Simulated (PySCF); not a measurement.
**Saddle-point search, with input and output: C$_{3}$H$_{4}$GeO$_{2}$**

- system: C$_{3}$H$_{4}$GeO$_{2}$
- method: PBE0-D3(BJ)/def2-SVP saddle search from the GFN2-xTB point and Hessian, gas phase (PySCF 2.14.0)

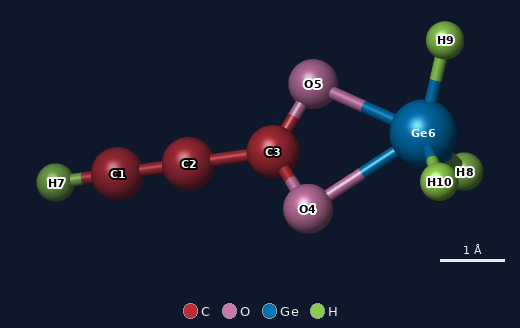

The starting structure (ball-and-stick view, seen at a tilt; atoms are numbered from 1 in the order of the input). Sticks mark near contacts.

**The input**
```
{"job": {"xc": "PBE0", "basis": "def2-SVP", "kind": "refine"}, "charge": 0, "multiplicity": 1}
C      3.075113     0.486898     0.051675
C      1.887138     0.320385     0.035213
C      0.466566     0.119783     0.015303
O     -0.171628     0.206324    -1.059419
O     -0.152507    -0.140688     1.072995
Ge    -1.998466    -0.322713    -0.034601
H      4.115475     0.633131     0.066151
H     -1.870586    -1.792549    -0.274933
H     -2.664714     0.048025     1.272502
H     -2.686392     0.441403    -1.144887
```

The first line tells a small driver script what to run in PySCF; the rest is the geometry in Å.

Run on 1 CPU thread, shared host.

Run as:
```bash
OMP_NUM_THREADS=1 python <driver script> task.json out
```

**Output**
```
step      E/eV     max force
  0    -63758.52235   1.0615
  1    -63758.57904   0.3761
  2    -63758.58335   0.1251
  3    -63758.58438   0.0560
  4    -63758.58430   0.1651
  5    -63758.58523   0.0480
  6    -63758.58527   0.0190
  7    -63758.58528   0.0030
```

**Trajectory as extended XYZ (Å, eV, eV/Å), 8 frames, from step=0 to step=7**
```
10
Properties=species:S:1:pos:R:3:forces:R:3 step=0 energy=-63758.52235
C     3.0751    0.4869    0.0517    0.0710   0.0130   0.0010
C     1.8871    0.3204    0.0352   -0.7270  -0.1290  -0.0140
C     0.4666    0.1198    0.0153    0.1430   0.0830   0.0120
O    -0.1716    0.2063   -1.0594   -0.4310  -0.0240  -0.1710
O    -0.1525   -0.1407    1.0730   -0.4290  -0.0780   0.1620
Ge   -1.9985   -0.3227   -0.0346    0.8990   0.3280   0.0460
H     4.1155    0.6331    0.0662    1.0510   0.1480   0.0150
H    -1.8706   -1.7925   -0.2749   -0.0800  -0.6590  -0.1070
H    -2.6647    0.0480    1.2725   -0.2450   0.0970   0.4060
H    -2.6864    0.4414   -1.1449   -0.2520   0.2200  -0.3500
10
Properties=species:S:1:pos:R:3:forces:R:3 step=1 energy=-63758.57904
C     3.0926    0.4971    0.0530    0.1520   0.0150   0.0020
C     1.8955    0.3257    0.0362   -0.0520   0.0020   0.0010
C     0.4695    0.1226    0.0160    0.1150   0.0060   0.0000
O    -0.1822    0.2012   -1.0582   -0.0160  -0.0130   0.0460
O    -0.1632   -0.1455    1.0709   -0.0160   0.0030  -0.0480
Ge   -1.9567   -0.3164   -0.0341   -0.3550  -0.1230  -0.0170
H     4.1601    0.6476    0.0677   -0.1010  -0.0110  -0.0010
H    -1.9326   -1.8417   -0.2825    0.0330   0.2540   0.0410
H    -2.6804    0.0552    1.2924    0.1180  -0.0410  -0.1700
H    -2.7025    0.4543   -1.1616    0.1220  -0.0930   0.1460
10
Properties=species:S:1:pos:R:3:forces:R:3 step=2 energy=-63758.58335
C     3.0962    0.5129    0.0555   -0.0240  -0.0100  -0.0010
C     1.9012    0.3207    0.0356    0.0080  -0.0040  -0.0010
C     0.4764    0.0999    0.0125   -0.1100  -0.0310  -0.0050
O    -0.1784    0.1733   -1.0606    0.0330   0.0150  -0.0190
O    -0.1598   -0.1720    1.0647    0.0340   0.0090   0.0220
Ge   -1.9744   -0.3205   -0.0346    0.1180  -0.0410  -0.0070
H     4.1596    0.6826    0.0730   -0.0500  -0.0080   0.0000
H    -1.9778   -1.8335   -0.2809    0.0320   0.0480   0.0080
H    -2.6608    0.0695    1.2879   -0.0210   0.0060   0.0270
H    -2.6823    0.4671   -1.1531   -0.0210   0.0150  -0.0240
10
Properties=species:S:1:pos:R:3:forces:R:3 step=3 energy=-63758.58438
C     3.0881    0.5089    0.0552   -0.0090  -0.0160  -0.0030
C     1.8951    0.3076    0.0329    0.0370   0.0160   0.0030
C     0.4710    0.0932    0.0111    0.0500   0.0250   0.0040
O    -0.1813    0.1731   -1.0623   -0.0070   0.0020   0.0130
O    -0.1618   -0.1722    1.0661   -0.0080   0.0060  -0.0120
Ge   -1.9672   -0.3155   -0.0339   -0.0440   0.0150   0.0030
H     4.1490    0.6866    0.0745   -0.0080  -0.0060   0.0000
H    -1.9494   -1.8245   -0.2797   -0.0090  -0.0220  -0.0030
H    -2.6606    0.0726    1.2891   -0.0010  -0.0090  -0.0120
H    -2.6829    0.4703   -1.1530   -0.0010  -0.0130   0.0080
10
Properties=species:S:1:pos:R:3:forces:R:3 step=4 energy=-63758.58430
C     3.0931    0.4850    0.0513    0.0610   0.0290   0.0040
C     1.8944    0.3243    0.0352   -0.0300   0.0020   0.0010
C     0.4676    0.1318    0.0168   -0.1630  -0.0260  -0.0030
O    -0.1891    0.2129   -1.0548    0.0480   0.0070  -0.0180
O    -0.1694   -0.1322    1.0706    0.0470   0.0000   0.0190
Ge   -1.9735   -0.3186   -0.0342    0.1070  -0.0230  -0.0050
H     4.1586    0.6348    0.0671   -0.0190  -0.0150  -0.0030
H    -1.8959   -1.8286   -0.2806   -0.0360   0.0300   0.0050
H    -2.6812    0.0466    1.2861   -0.0080  -0.0030   0.0020
H    -2.7045    0.4441   -1.1575   -0.0070  -0.0020  -0.0030
10
Properties=species:S:1:pos:R:3:forces:R:3 step=5 energy=-63758.58523
C     3.0917    0.4969    0.0529    0.0010   0.0000   0.0010
C     1.8941    0.3263    0.0364   -0.0100  -0.0030  -0.0010
C     0.4680    0.1209    0.0160    0.0480   0.0010   0.0000
O    -0.1841    0.1985   -1.0578   -0.0100  -0.0010   0.0050
O    -0.1652   -0.1474    1.0701   -0.0100   0.0010  -0.0050
Ge   -1.9668   -0.3192   -0.0345   -0.0270   0.0020   0.0010
H     4.1565    0.6479    0.0676    0.0020   0.0020   0.0000
H    -1.9276   -1.8286   -0.2805    0.0080  -0.0100  -0.0020
H    -2.6724    0.0536    1.2853   -0.0010   0.0030   0.0050
H    -2.6941    0.4510   -1.1555   -0.0010   0.0040  -0.0040
10
Properties=species:S:1:pos:R:3:forces:R:3 step=6 energy=-63758.58527
C     3.0921    0.4959    0.0531    0.0010  -0.0020  -0.0010
C     1.8946    0.3244    0.0356    0.0020   0.0030   0.0010
C     0.4686    0.1211    0.0156   -0.0190  -0.0010   0.0000
O    -0.1849    0.1999   -1.0575    0.0030  -0.0010  -0.0020
O    -0.1655   -0.1457    1.0697    0.0030  -0.0010   0.0020
Ge   -1.9690   -0.3189   -0.0344    0.0100   0.0030   0.0000
H     4.1569    0.6475    0.0682    0.0000   0.0010   0.0010
H    -1.9224   -1.8286   -0.2805   -0.0030   0.0010   0.0000
H    -2.6740    0.0535    1.2863    0.0010  -0.0010  -0.0030
H    -2.6963    0.4510   -1.1561    0.0010  -0.0020   0.0030
10
Properties=species:S:1:pos:R:3:forces:R:3 step=7 energy=-63758.58528
C     3.0920    0.4964    0.0529    0.0010   0.0010   0.0010
C     1.8945    0.3249    0.0361    0.0000  -0.0010  -0.0010
C     0.4686    0.1203    0.0158   -0.0030   0.0000   0.0000
O    -0.1844    0.1987   -1.0576    0.0010   0.0000   0.0000
O    -0.1654   -0.1470    1.0697    0.0010   0.0000   0.0000
Ge   -1.9685   -0.3190   -0.0345    0.0010   0.0000   0.0000
H     4.1567    0.6488    0.0679    0.0010   0.0000   0.0000
H    -1.9251   -1.8287   -0.2805    0.0000   0.0000   0.0000
H    -2.6732    0.0540    1.2860    0.0000   0.0000   0.0000
H    -2.6951    0.4516   -1.1559    0.0000   0.0000   0.0000
```

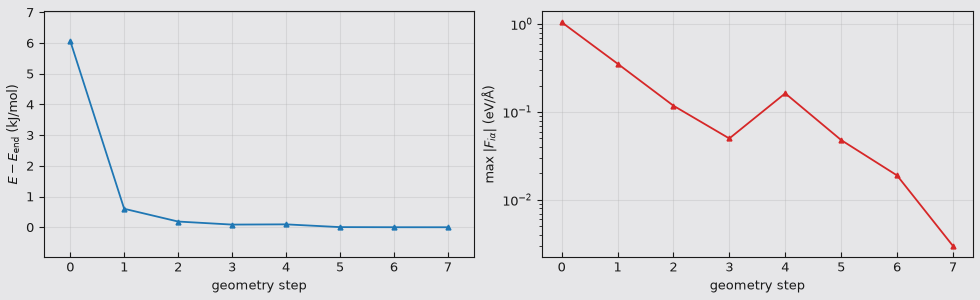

Progress of the saddle-point search, step by step (steps are counted from 0).

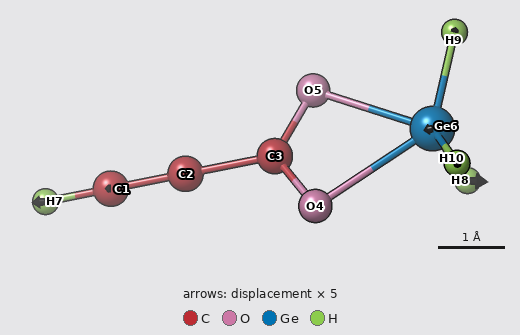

The starting structure with the displacements as black arrows, magnified 5 times (ball-and-stick view, seen at a tilt). The two geometries are laid on each other by the best rigid fit. After 7 geometry steps the energy has fallen by 6.07 kJ/mol. The largest force component goes from 1.1 to 0.003 eV/Å. H8 moves most after the best rigid fit: 0.066 Å. By element the largest moves are H 0.066 Å, Ge 0.030 Å, C 0.019 Å, O 0.015 Å. Among the contacts that change: O4–Ge6 2.160 → 2.121 Å, Ge6–H8 1.495 → 1.530 Å, Ge6–H10 1.513 → 1.543 Å, C1–H7 1.051 → 1.076 Å. Among the angles that change: O4–Ge6–H8 95.3° → 98.0°. (Atoms are counted from 1 in the order of the input.)

**Summary**

| quantity | value |
| --- | --- |
| outcome | converged |
| total energy | −2343.084812 hartree |
| wall time | 53 s |
| peak memory | 0.61 GiB |

Hardware: one thread of Arm Neoverse V2. The machine was shared with other jobs.
